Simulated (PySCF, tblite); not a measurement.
# C₅H₉B₂BrO: geometry, infrared bands and NMR shifts

What infrared bands and NMR shifts should C₅H₉B₂BrO (`CCOBC#CCBBr`) show?

Programs: tblite 0.8.0 and PySCF 2.14.0, with density-fitted response routines of our own. Each step states its level of theory. These are calculated values for one molecule in the gas phase, unless marked as measured. Atoms are numbered from 0 throughout.

## 1. The molecule as given

18 atoms, charge 0, multiplicity 1; geometry from: force field or distance geometry start.

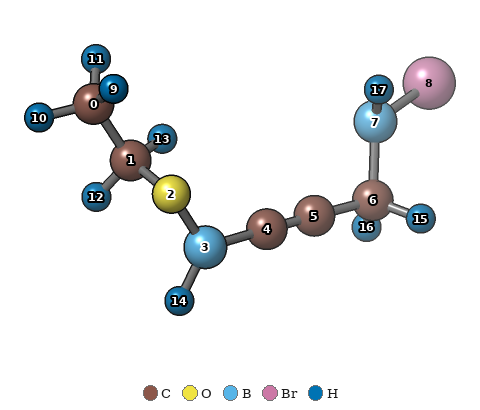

The starting geometry (carbon brown, oxygen yellow, boron blue, bromine pink, hydrogen blue), atoms numbered.

## 2. Relaxing the molecule with GFN2-xTB

What the job is given:

```
{"job": {"kind": "relax", "xc": "GFN2-xTB", "basis": "xTB"}, "charge": 0, "multiplicity": 1}
C     -3.356300    -0.081000    -0.154100
C     -2.065900    -0.694400    -0.595100
O     -1.452000    -1.376500     0.473400
B     -0.225900    -1.930800    -0.021400
C      0.992200    -0.992000    -0.192100
C      1.946200    -0.271100    -0.340800
C      3.126800     0.597700    -0.531000
B      2.632200     2.085500    -0.377600
Br     3.798100     3.553600    -1.117300
H     -3.483600    -0.012400     0.948200
H     -4.242600    -0.681100    -0.518600
H     -3.424600     0.946700    -0.547200
H     -2.210000    -1.396000    -1.419500
H     -1.398300     0.130600    -0.969600
H     -0.210400    -2.997900    -0.557000
H      3.909200     0.377600     0.253800
H      3.566100     0.383800    -1.521900
H      2.090200     2.363900     0.646700
```

Command:

```
$ OMP_NUM_THREADS=1 python probes_run.py task.json out
```

One launch serves the whole session: the jobs run in the order shown.

Output:

```text
step      E/eV     max force
  0    -703.85340    2.521
  1    -704.09569    2.536
  2    -704.20701    3.603
  3    -704.37783    0.888
  4    -704.42219    0.627
  5    -704.45256    0.332
  6    -704.46778    0.326
  7    -704.48534    0.340
  8    -704.50339    0.512
  9    -704.53301    0.634
 10    -704.57541    0.645
 11    -704.63423    0.806
 12    -704.70969    0.854
 13    -704.82534    1.205
 14    -704.93780    1.048
 15    -705.04023    0.636
 16    -705.08909    0.723
 17    -705.14427    0.740
 18    -705.20423    0.651
 19    -705.28430    0.486
 20    -705.31856    0.398
 21    -705.35076    0.447
 22    -705.37237    0.423
 23    -705.39353    0.305
 24    -705.40477    0.287
 25    -705.41276    0.243
 26    -705.41966    0.271
 27    -705.42703    0.209
 28    -705.43466    0.172
 29    -705.43999    0.168
 30    -705.44450    0.170
 31    -705.44831    0.154
 32    -705.45162    0.123
 33    -705.45411    0.105
 34    -705.45589    0.091
 35    -705.45718    0.095
 36    -705.45825    0.080
 37    -705.45922    0.099
 38    -705.46011    0.090
 39    -705.46097    0.067
 40    -705.46186    0.061
 41    -705.46275    0.066
 42    -705.46350    0.072
 43    -705.46406    0.056
 44    -705.46457    0.059
 45    -705.46526    0.077
 46    -705.46622    0.102
 47    -705.46737    0.099
 48    -705.46841    0.071
 49    -705.46915    0.073
 50    -705.46970    0.057
 51    -705.47028    0.070
 52    -705.47088    0.072
 53    -705.47144    0.060
 54    -705.47193    0.063
 55    -705.47238    0.050
 56    -705.47278    0.048
 57    -705.47311    0.047
 58    -705.47339    0.044
 59    -705.47364    0.035
 60    -705.47388    0.033
 61    -705.47408    0.033
 62    -705.47426    0.036
 63    -705.47445    0.034
 64    -705.47465    0.036
 65    -705.47487    0.037
 66    -705.47507    0.042
 67    -705.47526    0.045
 68    -705.47545    0.037
 69    -705.47564    0.029
 70    -705.47581    0.032
 71    -705.47596    0.039
 72    -705.47613    0.041
 73    -705.47636    0.037
 74    -705.47667    0.036
 75    -705.47698    0.037
 76    -705.47723    0.044
 77    -705.47749    0.042
 78    -705.47784    0.046
 79    -705.47830    0.053
 80    -705.47877    0.043
 81    -705.47915    0.042
 82    -705.47943    0.046
 83    -705.47977    0.045
 84    -705.48021    0.046
 85    -705.48062    0.045
 86    -705.48093    0.042
 87    -705.48119    0.034
 88    -705.48143    0.047
 89    -705.48167    0.041
 90    -705.48186    0.035
 91    -705.48203    0.040
 92    -705.48222    0.041
 93    -705.48252    0.049
 94    -705.48288    0.047
 95    -705.48323    0.041
 96    -705.48356    0.046
 97    -705.48395    0.066
 98    -705.48446    0.102
 99    -705.48502    0.119
100    -705.48556    0.089
101    -705.48600    0.035
102    -705.48615    0.024
103    -705.48627    0.038
104    -705.48644    0.039
105    -705.48657    0.039
106    -705.48665    0.089
107    -705.48677    0.033
108    -705.48690    0.051
109    -705.48710    0.061
110    -705.48726    0.039
111    -705.48739    0.017
112    -705.48743    0.021
113    -705.48737    0.049
114    -705.48750    0.017
115    -705.48753    0.013
116    -705.48765    0.030
117    -705.48777    0.046
118    -705.48791    0.046
119    -705.48809    0.031
120    -705.48828    0.035
121    -705.48803    0.091
122    -705.48857    0.057
123    -705.48870    0.037
124    -705.48888    0.041
125    -705.48906    0.026
126    -705.48915    0.027
127    -705.48946    0.032
128    -705.48963    0.028
129    -705.48978    0.032
130    -705.48989    0.035
131    -705.49003    0.034
132    -705.49019    0.030
133    -705.49037    0.026
134    -705.49052    0.027
135    -705.49063    0.026
136    -705.49075    0.022
137    -705.49090    0.027
138    -705.49105    0.028
139    -705.49117    0.021
140    -705.49126    0.018
141    -705.49132    0.019
142    -705.49141    0.017
143    -705.49148    0.017
144    -705.49154    0.016
145    -705.49158    0.015
146    -705.49162    0.018
147    -705.49167    0.015
148    -705.49170    0.018
149    -705.49175    0.021
150    -705.49181    0.019
151    -705.49190    0.025
152    -705.49203    0.028
153    -705.49225    0.036
154    -705.49257    0.046
155    -705.49299    0.056
156    -705.49330    0.056
157    -705.49339    0.065
158    -705.49377    0.034
159    -705.49395    0.025
160    -705.49424    0.036
161    -705.49439    0.031
162    -705.49452    0.020
163    -705.49458    0.020
164    -705.49463    0.031
165    -705.49467    0.011
166    -705.49469    0.007
```

Step by step: (not every step is listed)

```
step  energy from step 0 (eV)  largest force (eV/Å)
   0                   0.0000                2.5206
   1                  -0.2423                2.5360
   2                  -0.3536                3.6033
   3                  -0.5244                0.8878
   4                  -0.5688                0.6266
   5                  -0.5992                0.3318
   6                  -0.6144                0.3264
   7                  -0.6319                0.3402
   8                  -0.6500                0.5115
  23                  -1.5401                0.3048
  38                  -1.6067                0.0898
  53                  -1.6180                0.0603
  68                  -1.6221                0.0373
  83                  -1.6264                0.0453
  98                  -1.6311                0.1016
 113                  -1.6340                0.0491
 128                  -1.6362                0.0281
 143                  -1.6381                0.0170
 158                  -1.6404                0.0344
 161                  -1.6410                0.0309
 162                  -1.6411                0.0196
 163                  -1.6412                0.0205
 164                  -1.6412                0.0305
 165                  -1.6413                0.0111
 166                  -1.6413                0.0067
```

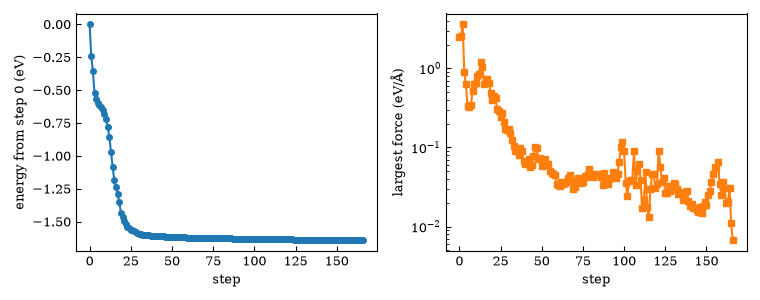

Energy and force, step by step.

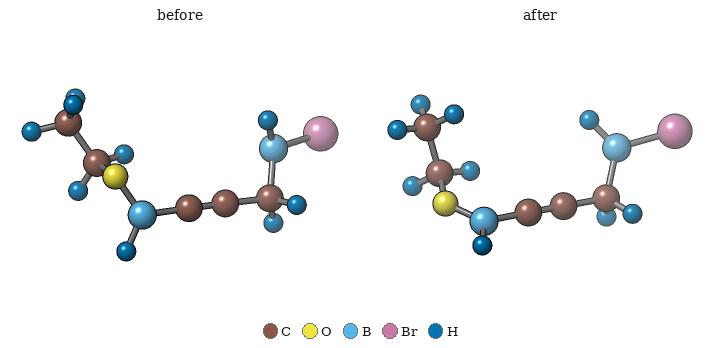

Before and after, at one scale.

Distances of close pairs at the start and the end, largest changes first:

```
  bond  before (Å)  after (Å)  change (Å)
B7–Br8       2.015      1.864      -0.151
 O2–B3       1.434      1.329      -0.105
C0–H10       1.131      1.087      -0.043
C6–H15       1.130      1.098      -0.032
 C0–C1       1.495      1.525      +0.030
C1–H13       1.125      1.098      -0.027
 C5–C6       1.478      1.451      -0.027
 C0–H9       1.112      1.088      -0.024
```

The next job starts from the end point, and lists it.

## 3. Vibrational analysis with GFN2-xTB

What the job is given:

```
{"job": {"kind": "ir", "xc": "GFN2-xTB", "basis": "xTB"}, "charge": 0, "multiplicity": 1}
C     -2.960838     0.046428    -0.050284
C     -2.026028    -0.714356    -0.984634
O     -1.540484    -1.872001    -0.346471
B     -0.282555    -2.067288     0.035447
C      0.849065    -1.070908    -0.196158
C      1.754339    -0.296394    -0.385062
C      2.851387     0.633086    -0.581398
B      2.527470     2.129762    -0.204226
Br     3.929216     3.344382    -0.017576
H     -2.414751     0.388559     0.826031
H     -3.768620    -0.603781     0.276618
H     -3.382389     0.906307    -0.563979
H     -2.574106    -1.043101    -1.875851
H     -1.194157    -0.068658    -1.295638
H     -0.071923    -3.090068     0.574223
H      3.733177     0.258910    -0.045434
H      3.129839     0.602490    -1.645494
H      1.432596     2.522948    -0.061288
```

Output:

```text
mode    cm-1     km/mol
  1       8.9      2.12
  2      19.7      1.03
  3      28.2      6.71
  4      50.9      0.52
  5      99.1      2.29
  6     145.8      0.51
  7     195.7      2.35
  8     214.2      2.78
  9     259.4     10.62
 10     282.0      1.39
 11     330.3      0.21
 12     394.1      4.08
 13     458.4      9.26
 14     504.8      6.11
 15     544.0      5.26
 16     724.6     10.28
 17     747.9     92.91
 18     771.1     67.99
 19     798.4     81.40
 20     835.8      5.16
 21     872.7      6.44
 22     954.0     43.26
 23    1026.2     21.34
 24    1064.9     30.53
 25    1078.9     89.17
 26    1082.5     90.33
 27    1100.6     69.11
 28    1155.6     10.30
 29    1159.8     36.93
 30    1251.2     78.12
 31    1262.1     77.29
 32    1323.6    185.75
 33    1354.4    259.92
 34    1400.2      4.44
 35    1401.1     16.76
 36    1471.4      2.92
 37    1480.4      3.99
 38    1495.0      3.00
 39    2322.6    210.54
 40    2596.0    185.52
 41    2640.1     62.71
 42    2877.8     14.34
 43    2896.4     39.15
 44    2921.7     66.31
 45    2922.3     36.48
 46    3038.1     29.47
 47    3044.6     22.44
 48    3046.2     27.09
```

The strongest bands and the atoms that carry them (share of the mass-weighted mode):

```
cm⁻¹  km/mol                                 atoms
 748    92.9                     H14 61 %, B3 32 %
 798    81.4  B7 22 %, H17 21 %, C6 21 %, H15 10 %
1079    89.2                    H16 39 %, H17 16 %
1082    90.3                    H16 27 %, H15 27 %
1324   185.8  H13 38 %, B3 16 %, C1 16 %, H12 11 %
1354   259.9            B3 34 %, O2 22 %, H12 19 %
2323   210.5                      C5 52 %, C4 47 %
2596   185.5                              H14 92 %
```

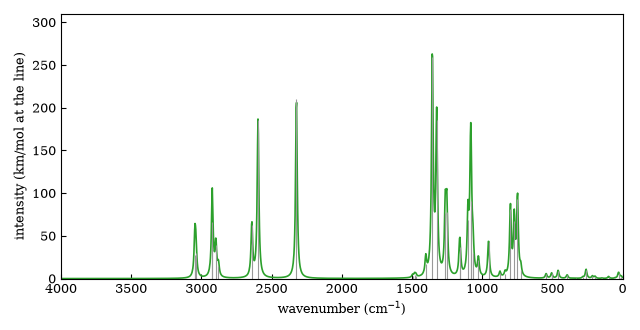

The infrared spectrum from these modes, unscaled. Lines are broadened to a width of 14 cm⁻¹ (Lorentzian).

## 4. NMR shieldings: PBE0/pcSseg-1

Same as in step 3 but for these lines:

```diff
@@ -1,2 +1,2 @@
-{"job": {"kind": "ir", "xc": "GFN2-xTB", "basis": "xTB"}, "charge": 0, "multiplicity": 1}
+{"job": {"kind": "nmr", "xc": "PBE0", "basis": "pcSseg-1"}, "charge": 0, "multiplicity": 1}
 C     -2.960838     0.046428    -0.050284
```

Level: GIAO PBE0/pcSseg-1 NMR shielding, non-relativistic, gas phase.

Output:

```text
coarse grid: 71024 points
cycle   1  E = -2893.9440875100  dE = -1.098e-01  |g| = 9.388e-01  |ddm| = 4.239e+00
cycle   2  E = -2893.8441635668  dE =  9.992e-02  |g| = 1.033e+00  |ddm| = 1.298e+00
cycle   3  E = -2894.0171315953  dE = -1.730e-01  |g| = 3.590e-01  |ddm| = 9.369e-01
cycle   4  E = -2894.0409756455  dE = -2.384e-02  |g| = 1.067e-01  |ddm| = 2.961e-01
cycle   5  E = -2894.0431156969  dE = -2.140e-03  |g| = 4.967e-02  |ddm| = 1.085e-01
cycle   6  E = -2894.0436854700  dE = -5.698e-04  |g| = 8.627e-03  |ddm| = 4.069e-02
cycle   7  E = -2894.0437028184  dE = -1.735e-05  |g| = 1.280e-03  |ddm| = 9.718e-03
cycle   8  E = -2894.0437032000  dE = -3.816e-07  |g| = 4.156e-04  |ddm| = 1.606e-03
final grid: 151088 points
cycle   9  E = -2894.0437470442  dE = -2.022e-08  |g| = 4.772e-04  |ddm| = 2.935e-03
cycle  10  E = -2894.0437470037  dE =  4.050e-08  |g| = 6.202e-04  |ddm| = 9.500e-04
cycle  11  E = -2894.0437471011  dE = -9.740e-08  |g| = 1.488e-04  |ddm| = 5.480e-04
cycle  12  E = -2894.0437471065  dE = -5.407e-09  |g| = 1.860e-05  |ddm| = 1.168e-04
cycle  13  E = -2894.0437471065  dE = -7.549e-11  |g| = 3.297e-06  |ddm| = 2.055e-05
converged SCF energy = -2894.0437471065

GIAO shielding tensors (ppm)
atom      isotropic    diamagn.    paramagn.     s11        s22        s33       span
  0 C      165.958     248.684     -82.726    148.018    164.855    185.002     36.984
  1 C      118.681     248.594    -129.913     88.314    103.633    164.095     75.781
  2 O      117.755     393.231    -275.476    -76.540     79.008    350.798    427.338
  3 B       67.541     199.259    -131.718     47.813     53.100    101.710     53.896
  4 C       97.504     260.689    -163.185     10.632     13.140    268.739    258.108
  5 C       68.921     271.501    -202.580    -15.180     -3.670    225.614    240.794
  6 C      160.494     257.715     -97.222    142.405    160.234    178.842     36.437
  7 B       17.890     191.549    -173.659    -36.061    -16.411    106.141    142.202
  8 Br    2012.847    3122.124   -1109.277   1268.637   1999.082   2770.824   1502.187
  9 H       30.407      32.713      -2.305     26.503     29.762     34.957      8.454
 10 H       30.036      28.198       1.838     26.399     27.907     35.802      9.403
 11 H       30.653      29.412       1.242     27.066     27.737     37.158     10.092
 12 H       27.447      29.461      -2.015     23.431     26.950     31.959      8.527
 13 H       26.720      34.442      -7.722     22.844     27.241     30.076      7.232
 14 H       27.005      30.324      -3.319     24.153     27.128     29.733      5.580
 15 H       28.611      27.533       1.079     22.587     30.455     32.792     10.205
 16 H       29.051      27.979       1.072     23.118     30.680     33.354     10.236
 17 H       23.973      29.860      -5.887     20.216     23.133     28.569      8.353
```

It took 76 s on 1 thread of Arm Neoverse N1, shared host; peak memory 0.94 GiB.

Shifts follow as δ = σ(reference) − σ, with reference shieldings (ppm) from runs at the same level and on the same kind of geometry: 1H TMS 31.72, 13C TMS 186.9, 17O H2O 336.1, 11B BF3·OEt2 100.1, 79Br HBr 2622. The references are single molecules in the gas phase, so shifts against H2O, NH3, PH3, H3PO4 or CFCl3 are not on the usual liquid scales and can be off by tens of ppm. Atoms listed in one row are averaged.

```csv
atoms,environment,σ (ppm),δ (ppm),δ scaled to CDCl3
C5,alkyne carbon,68.9,118.0,113.3
C4,alkyne carbon,97.5,89.4,85.4
C1,sp3 CH2 bonded to O,118.7,68.2,64.7
C6,propargylic sp3 CH2 bonded to B,160.5,26.4,23.9
C0,methyl carbon,166.0,21.0,18.5
H17,"hydrogen on a boron bonded to C, Br",23.97,7.74,–
H14,"hydrogen on a boron bonded to C, O",27.00,4.71,–
"H12, H13",hydrogen on an sp3 CH2 bonded to O,27.08,4.63,4.47
"H15, H16",hydrogen on a propargylic sp3 CH2 bonded to B,28.83,2.89,2.83
"H9, H10, H11",hydrogen on a methyl carbon,30.37,1.35,1.38
O2,"oxygen bonded to C, B",117.8,218.3,–
B7,"boron bonded to C, Br, H",17.9,82.2,–
B3,"boron bonded to C, O, H",67.5,32.5,–
Br8,bromine bonded to B,2013,609,–
```

The scaled column applies a straight-line fit of computed shieldings to shifts measured in CDCl3, with any fitted terms for Cl, Br or S neighbours (root-mean-square error 0.16 ppm for H, 1.9 ppm for C).

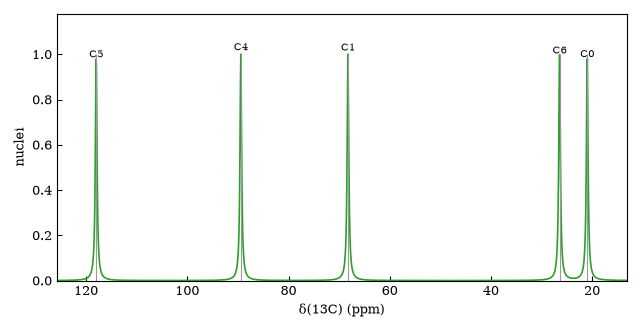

13C lines at the computed shifts, without couplings. Lines are broadened to a width of 0.39 ppm (Lorentzian).

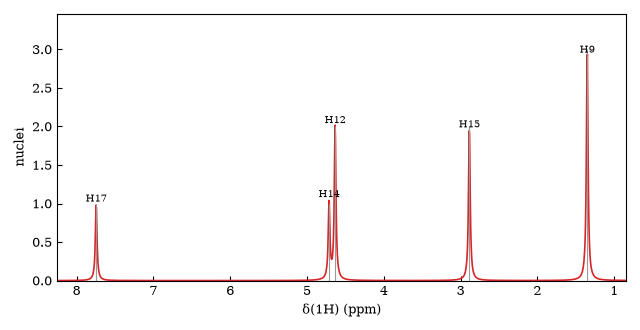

1H lines at the computed shifts, without couplings. Lines are broadened to a width of 0.03 ppm (Lorentzian).

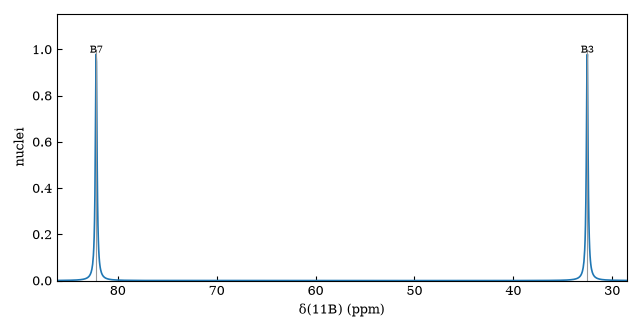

11B lines at the computed shifts, without couplings. Lines are broadened to a width of 0.20 ppm (Lorentzian).

Charges from the same density, by scheme (e):

| atoms | Mulliken | IAO | Hirshfeld | ESP fit |
| --- | --- | --- | --- | --- |
| C0 | -0.30 | -0.43 | -0.12 | -0.49 |
| C1 | 0.01 | -0.04 | 0.02 | 0.61 |
| O2 | -0.46 | -0.35 | -0.15 | -0.60 |
| B3 | 0.37 | 0.22 | 0.17 | 0.73 |
| C4 | -0.32 | -0.21 | -0.14 | -0.68 |
| C5 | -0.06 | 0.01 | -0.02 | 0.24 |
| C6 | -0.39 | -0.43 | -0.13 | -0.09 |
| B7 | 0.37 | 0.07 | 0.16 | 0.23 |
| Br8 | -0.20 | 0.03 | -0.02 | -0.11 |

ESP fit charges:

C0 -0.49; C1 0.61; O2 -0.60; B3 0.73; C4 -0.68; C5 0.24; C6 -0.09; B7 0.23; Br8 -0.11; H9 0.15; H10 0.13; H11 0.10; H12 -0.04; H13 -0.08; H14 -0.17; H15 0.05; H16 0.08; H17 -0.07

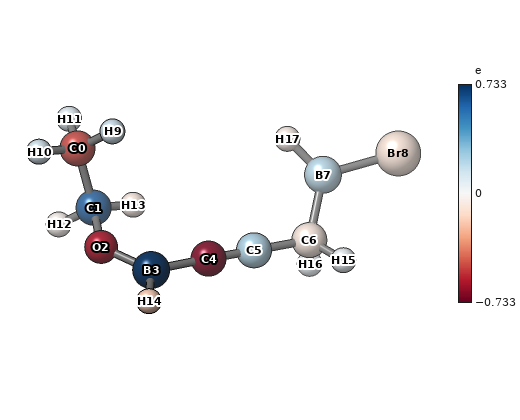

ESP fit charges, as colours on the atoms.

Mayer bond orders: C0–C1 1.06, C1–O2 0.86, O2–B3 1.27, B3–C4 1.06, C4–C5 2.53, C5–C6 1.15, C6–B7 0.96, B7–Br8 1.19.

## 5. Outcome

```
                                                              quantity                              value
                             strongest single infrared mode (GFN2-xTB)              1354 cm⁻¹, 260 km/mol
                                          zero-point energy (GFN2-xTB)                      82.4 kcal/mol
                                13C shifts against TMS (PBE0/pcSseg-1)  118.0, 89.4, 68.2, 26.4, 21.0 ppm
1H shifts against TMS (PBE0/pcSseg-1, means over atoms taken as alike)   7.74, 4.71, 4.63, 2.89, 1.35 ppm
                                17O shifts against H2O (PBE0/pcSseg-1)                          218.3 ppm
                           11B shifts against BF3·OEt2 (PBE0/pcSseg-1)                     82.2, 32.5 ppm
                               79Br shifts against HBr (PBE0/pcSseg-1)                            609 ppm
```

The optimisation took 166 steps and gained 1.641 eV; among the close pairs (by a distance rule), B7–Br8 changed most, from 2.015 to 1.864 Å. No mode is imaginary among the 48: a minimum at this level. The strongest single mode, at 1354 cm⁻¹, has its largest shares on B3, O2 and H12 (the list is cut at 3 atoms). GFN2-xTB is a fitted tight-binding method: band positions and strengths are rough. Its intensities can rank the bands wrongly. At PBE0/pcSseg-1: The largest span, 1502 ppm, is at Br8, where the paramagnetic term is -1109 ppm. Spin-orbit coupling is left out, which matters for shieldings and couplings at and beside the heavy atoms.
